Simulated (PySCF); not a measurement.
# One shape, several levels: MgHF (SMILES [F][MgH])

We compute a comparison of 6 runs (M06-2X/STO-3G, SVWN5/STO-3G, r2SCAN/STO-3G, MP2/STO-3G, BCCD(T)/STO-3G, CCSDT(Q)/STO-3G) of MgHF. The job is set up through a Python script.

Program for the calculation: PySCF 2.14.0.

2 further runs of the same task are left out: 2 set aside as unsound or not needed.

**1. Starting point**

MgHF has 3 atoms, charge 0, and is taken as a singlet. As SMILES, `[F][MgH]`. The coordinates come from a PBE0-D4/def2-TZVP relaxation.

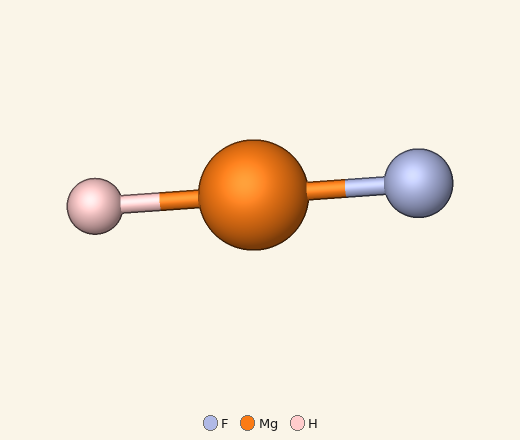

The structure, seen from a chosen angle (fluorine light blue, magnesium orange, hydrogen pink).

**2. The energy at M06-2X/STO-3G (run 1)**

input.xyz

```xyz
3
FHMg
F     -1.378600     0.792200    -0.675100
Mg     0.014500    -0.032400     0.004400
H      1.353200    -0.824800     0.657400
```

job.py

```python
# [F][MgH]
from pyscf import gto, dft

molecule = gto.M(
    atom='input.xyz',
    max_memory=1860,
    verbose=4,
    basis='sto-3g',
    charge=0,
    spin=0,
)

myscf = dft.RKS(molecule, xc='m06-2x')
myscf.grids.level = 5
myscf.conv_tol = 1e-10
myscf.kernel()
if not myscf.converged:
    myscf = myscf.newton().run(myscf.mo_coeff, myscf.mo_occ)

e_tot = myscf.e_tot
print('E(%s) = %.9f' % ('M06-2X', e_tot))
```

The run is started by

```sh
$ OMP_NUM_THREADS=1 python job.py
```

What it wrote:

```text
PySCF version 2.14.0

[INPUT] num. atoms = 3
[INPUT] num. electrons = 22
[INPUT] charge = 0
[INPUT] spin (= nelec alpha-beta = 2S) = 0
[INPUT] symmetry False subgroup None
[INPUT] Mole.unit = angstrom
[INPUT] Symbol           X                Y                Z      unit          X                Y                Z       unit  Magmom
[INPUT]  1 F     -1.378600000000   0.792200000000  -0.675100000000 AA   -2.605176435325   1.497041035880  -1.275754106694 Bohr   0.0
[INPUT]  2 Mg     0.014500000000  -0.032400000000   0.004400000000 AA    0.027401028806  -0.061227126436   0.008314794948 Bohr   0.0
[INPUT]  3 H      1.353200000000  -0.824800000000   0.657400000000 AA    2.557177391761  -1.558646107541   1.242305954289 Bohr   0.0

[... 59 lines left out ...]
converged SCF energy = -296.554200167013
E(M06-2X) = -296.554200167
```

Wall time 2.1 s (1 thread of Arm Neoverse V1, shared host); peak memory 0.17 GiB.

**3. A single-point energy at SVWN5/STO-3G (run 2)**

run.py

```python
from pyscf import gto, dft

molecule = gto.Mole()
molecule.atom = '''
F     -2.605176     1.497041    -1.275754
Mg     0.027401    -0.061227     0.008315
H      2.557177    -1.558646     1.242306
'''
molecule.basis = 'sto-3g'
molecule.spin = 0
molecule.verbose = 3
molecule.charge = 0
molecule.max_memory = 1860
molecule.unit = 'bohr'
molecule.build()

mf = dft.RKS(molecule, xc='svwn')
mf.grids.level = 5
mf.conv_tol = 1e-10
mf.kernel()
if not mf.converged:
    mf = mf.newton().run(mf.mo_coeff, mf.mo_occ)

e_tot = mf.e_tot
print('Final energy', e_tot)
```

The run is started by

```sh
$ OMP_NUM_THREADS=1 python run.py
```

What it wrote:

```text
converged SCF energy = -294.903837415161
Final energy -294.90383741516143
```

It took 1.3 s on 1 thread of Arm Neoverse V1, shared host; peak memory 0.13 GiB.

Runs 3 to 4 aren't shown in full; the table further down has their settings and results.

**4. A single-point energy at BCCD(T)/STO-3G (run 5)**

run.py

```python
from pyscf import gto, cc
from pyscf.cc.bccd import bccd_kernel_

mol = gto.M(
    atom=[
    ('F', (-1.378600, 0.792200, -0.675100)),
    ('Mg', (0.014500, -0.032400, 0.004400)),
    ('H', (1.353200, -0.824800, 0.657400)),
],
    max_memory=1860,
    verbose=3,
    basis='sto-3g',
)

mf = mol.RHF()
mf.conv_tol = 1e-10
mf.kernel()
if not mf.converged:
    mf = mf.newton().run(mf.mo_coeff, mf.mo_occ)

mycc = cc.CCSD(mf, frozen=2).run()
mycc = bccd_kernel_(mycc, diis=True)
e_t = mycc.ccsd_t()
e_tot = mycc.e_tot + e_t
print(f'total energy: {e_tot:.8f} hartree')
```

The run is started by

```sh
$ OMP_NUM_THREADS=1 python run.py
```

What it wrote:

```text
converged SCF energy = -295.720582720356
E(CCSD) = -295.7833630501456  E_corr = -0.062780329790109
BCCD loop starts.

[... 21 lines left out ...]
CCSD converged
[... 22 lines left out ...]
CCSD converged
[... 20 lines left out ...]
CCSD converged
[... 3 lines left out ...]
******** <class 'pyscf.cc.ccsd.CCSD'> ********
CC2 = 0
CCSD nocc = 9, nmo = 13
frozen orbitals 2
max_cycle = 50
direct = 0
conv_tol = 1e-07
conv_tol_normt = 1e-05
diis_space = 6
diis_start_cycle = 0
diis_start_energy_diff = 1e+09
Init E_corr(CCSD) = -0.0663537644127038
cycle = 1  E_corr(CCSD) = -0.0663542951689649  dE = -5.30756261e-07  norm(t1,t2) = 1.03669e-05
cycle = 2  E_corr(CCSD) = -0.0663541965657273  dE = 9.86032376e-08  norm(t1,t2) = 2.3557e-06
CCSD converged
E(CCSD) = -295.7826243609447  E_corr = -0.0663541965657273
BCC iter:    3  E:    -295.782624360945  dE:   -1.123e-07  |t1|:    9.926e-07
CCSD(T) correction = -0.00441039916655657
total energy: -295.78703476 hartree
```

Wall time 1.1 s (1 thread of Arm Neoverse V1, shared host); peak memory 0.12 GiB.

**5. A single-point energy at CCSDT(Q)/STO-3G (run 6)**

input.py

```python
from pyscf import gto, cc

mol = gto.Mole()
mol.atom = '''
F     -2.605176     1.497041    -1.275754
Mg     0.027401    -0.061227     0.008315
H      2.557177    -1.558646     1.242306
'''
mol.basis = 'sto-3g'
mol.verbose = 4
mol.unit = 'bohr'
mol.max_memory = 1860
mol.build()

mf = mol.RHF()
mf.conv_tol = 1e-10
mf.kernel()
if not mf.converged:
    mf = mf.newton().run(mf.mo_coeff, mf.mo_occ)

mycc = cc.CCSDT(mf, frozen=2)
mycc.kernel()
e_bracket, e_q = mycc.ccsdt_q()
energy = mycc.e_tot + e_q
print('E(%s) = %.9f' % ('CCSDT(Q)', energy))
```

The run is started by

```sh
$ OMP_NUM_THREADS=1 python input.py
```

What it wrote:

```text
PySCF version 2.14.0

[INPUT] num. atoms = 3
[INPUT] num. electrons = 22
[INPUT] charge = 0
[INPUT] spin (= nelec alpha-beta = 2S) = 0
[INPUT] symmetry False subgroup None
[INPUT] Mole.unit = bohr
[INPUT] Symbol           X                Y                Z      unit          X                Y                Z       unit  Magmom
[INPUT]  1 F     -1.378599769636   0.792199981013  -0.675099943540 AA   -2.605176000000   1.497041000000  -1.275754000000 Bohr   0.0
[INPUT]  2 Mg     0.014499984756  -0.032399933093   0.004400108509 AA    0.027401000000  -0.061227000000   0.008315000000 Bohr   0.0
[INPUT]  3 H      1.353199792689  -0.824799943092   0.657400024189 AA    2.557177000000  -1.558646000000   1.242306000000 Bohr   0.0

[... 42 lines left out ...]
converged SCF energy = -295.720582762612
[... 16 lines left out ...]
WARN: A large `blksize` is being used, which may cause large memory consumption
[... 12 lines left out ...]
Init t2, MP2 energy = -295.772676162093  E_corr(MP2) -0.052093399481
[... 15 lines left out ...]
RCCSDT converged
[... 5 lines left out ...]
E(CCSDT(Q)) = -295.787514740
```

It took 3 s on 1 thread of Arm Neoverse V1, shared host; peak memory 0.12 GiB.

**6. All runs side by side**

| run | level | integration grid | frozen core orbitals | energy (Eh) | dipole moment (D) of the reference | HOMO energy (eV) | LUMO energy (eV) | wall time |
| --- | --- | --- | --- | --- | --- | --- | --- | --- |
| 1 | M06-2X/STO-3G | 5 | – | -296.554200 | 0.26 | -4.68 | 7.92 | 2.1 s |
| 2 | SVWN5/STO-3G | 5 | – | -294.903837 | 0.01 | -0.58 | 5.81 | 1.3 s |
| 3 | r2SCAN/STO-3G | 5 | – | -296.487221 | 0.06 | -0.81 | 6.33 | 2.2 s |
| 4 | MP2/STO-3G | – | 2 | -295.772676 | 0.62 | -7.31 | 11.44 | 0.74 s |
| 5 | BCCD(T)/STO-3G | – | 2 | -295.787035 | – | – | – | 1.1 s |
| 6 | CCSDT(Q)/STO-3G | – | 2 | -295.787515 | 0.62 | -7.31 | 11.44 | 3 s |

**7. What came out**

| quantity | value |
| --- | --- |
| run 6: total energy | -295.78751 Eh |
| run 6: dipole moment (Hartree–Fock density) | 0.62 D |
| run 6: HOMO energy (Hartree–Fock orbitals) | -7.31 eV |
| run 6: LUMO energy (Hartree–Fock orbitals) | 11.44 eV |
| run 6: HOMO–LUMO gap (Hartree–Fock orbitals) | 18.74 eV |
| run 6: correlation energy (2 core orbitals frozen) | -66.9 mEh |
| run 6: T1 diagnostic | 0.013 |

In words: Over runs 1, 2, 3 the dipole moment (its size) runs from 0.01 D (SVWN5/STO-3G) to 0.26 D (M06-2X/STO-3G). Over runs 1, 2, 3 the HOMO–LUMO gap runs from 6.39 eV (SVWN5/STO-3G) to 12.60 eV (M06-2X/STO-3G). Totals of different functionals can't be ranked against each other. In runs 1, 2, 3, 4, 5, 6 the basis is minimal, so the values are rough. All runs together took 10 s, the longest 3 s.
